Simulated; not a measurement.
# How the lattice of NaCl takes up heat

A single layer of NaCl with a square cell, 2.9 Å from its lowest to its highest nuclei, with a = 3.876 Å in the plane. The phonons behind the curve were computed with PBEsol by density-functional perturbation theory on 4 × 4 × 1 wavevectors.

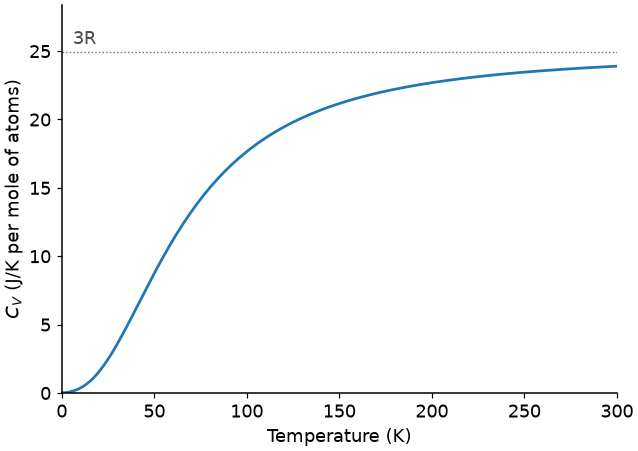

At 300 K the heat capacity is 23.9 J/K per mole of atoms, 96 % of the classical 3R = 24.9. It passes half of the classical value at 66 K. The highest phonon frequency is 249 cm⁻¹, which corresponds to 358 K: far below that temperature the stiffest modes are hardly excited. All of this is harmonic, at constant volume.

The run (DFPT phonons, PBEsol, NaCl, 4 atoms, k-mesh 8×8×1, cutoff 420 eV, q-mesh 4×4×1) took 4.8 min on 8 threads of Arm Neoverse V1, shared host.
